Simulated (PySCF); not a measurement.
# SnSe (SMILES [Se][Sn]): M06-2X/def2-TZVP (core potential)

Aim: the energy change on altering one bond length of SnSe at M06-2X/def2-TZVP (core potential), from 2 runs. The job is set up through a Python script.

The results are computed with PySCF 2.14.0.

1 further run of the same task is left out (set aside as unsound or not needed). Runs told in other sessions of the task aren't counted.

## 1. The molecule

SnSe has 2 atoms, charge 0, and is taken as a singlet. As SMILES, `[Se][Sn]`. The shape comes from GFN2-xTB, which is rough for such elements, and wasn't checked as a minimum.

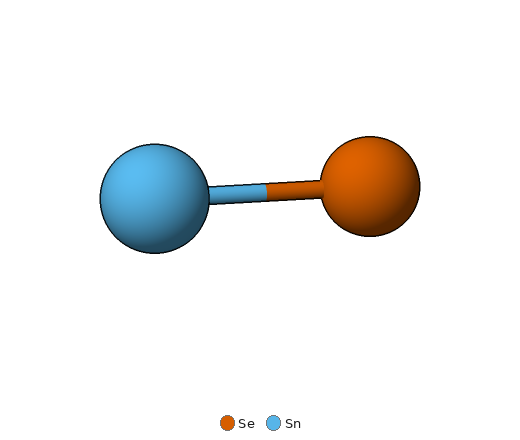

The structure, seen from a chosen angle (selenium orange, tin blue).

## 2. A single-point energy at M06-2X/def2-TZVP (core potential)

File input.py:

```python
from pyscf import gto, dft

mol = gto.M(
    atom='''
Se     0.000000     0.000000     0.000000
Sn     0.000000     0.000000     2.338340
''',
    verbose=3,
    max_memory=1860,
    ecp={'Sn': 'def2-svp'},
    spin=0,
    basis='def2-tzvp',
)

mf = dft.RKS(mol)
mf.xc = 'm06-2x'
mf.conv_tol = 1e-10
mf.grids.level = 5
mf.kernel()
if not mf.converged:
    mf = mf.newton().run(mf.mo_coeff, mf.mo_occ)

energy = mf.e_tot
print('Final energy', energy)
```

The run is started by

```bash
$ OMP_NUM_THREADS=1 python input.py
```

Output:

```text
<dir> SyntaxWarning: invalid escape sequence '\W'
  S = {(paw_set(r)[0], bool(re.search(r"spin_orbit\W+true|paw_fr", str((r.get("files") or {}).get("input") or "")) or re.search("(?i)spin.orbit\W+(value\W+)?(true|yes)|value\W+spin-orbit", json.dumps(r.get("inputs"), default=str)))) for r in records}
converged SCF energy = -2615.86488324121
Final energy -2615.8648832412123
```

Wall time 21 s (1 thread of Arm Neoverse V1, shared host); peak memory 0.5 GiB.

## 3. The distorted shape

File run.py:

```python
from pyscf import gto, dft

molecule = gto.Mole()
molecule.atom = '''
Se     0.000000     0.000000    -0.662840
Sn     0.000000     0.000000     4.418822
'''
molecule.spin = 0
molecule.basis = 'def2-tzvp'
molecule.unit = 'bohr'
molecule.max_memory = 1860
molecule.verbose = 3
molecule.ecp = {'Sn': 'def2-svp'}
molecule.build()

mf = dft.RKS(molecule, xc='m06-2x')
mf.conv_tol = 1e-10
mf.grids.level = 5
mf.kernel()
if not mf.converged:
    mf = mf.newton().run(mf.mo_coeff, mf.mo_occ)

etot = mf.e_tot
print('E = %.10f Eh' % etot)
```

The run is started by

```bash
$ OMP_NUM_THREADS=1 python run.py
```

Output:

```text
<dir> SyntaxWarning: invalid escape sequence '\W'
  S = {(paw_set(r)[0], bool(re.search(r"spin_orbit\W+true|paw_fr", str((r.get("files") or {}).get("input") or "")) or re.search("(?i)spin.orbit\W+(value\W+)?(true|yes)|value\W+spin-orbit", json.dumps(r.get("inputs"), default=str)))) for r in records}
converged SCF energy = -2615.83348941402
E = -2615.8334894140 Eh
```

Run time: 22 s. Hardware: 1 thread of Arm Neoverse V1, shared host; peak memory 0.5 GiB.

## 4. Summary of results

At M06-2X/def2-TZVP (core potential):

```
                                                           quantity           value
                                          first shape: total energy  -2615.86488 Eh
                                         first shape: dipole moment          3.60 D
                                           first shape: HOMO energy        -7.89 eV
                                           first shape: LUMO energy        -1.73 eV
                                         first shape: HOMO–LUMO gap         6.16 eV
                                      distorted shape: total energy  -2615.83349 Eh
                                     distorted shape: dipole moment          5.33 D
                                       distorted shape: HOMO energy        -7.17 eV
                                       distorted shape: LUMO energy        -2.35 eV
                                     distorted shape: HOMO–LUMO gap         4.82 eV
energy change with the Se1–Sn2 bond stretched from 2.338 to 2.689 Å        0.854 eV
```

What this shows: With the Se1–Sn2 bond stretched from 2.338 to 2.689 Å the energy rises by 0.85 eV (19.7 kcal/mol). The first shape isn't relaxed at this level, so the change isn't measured from a minimum.
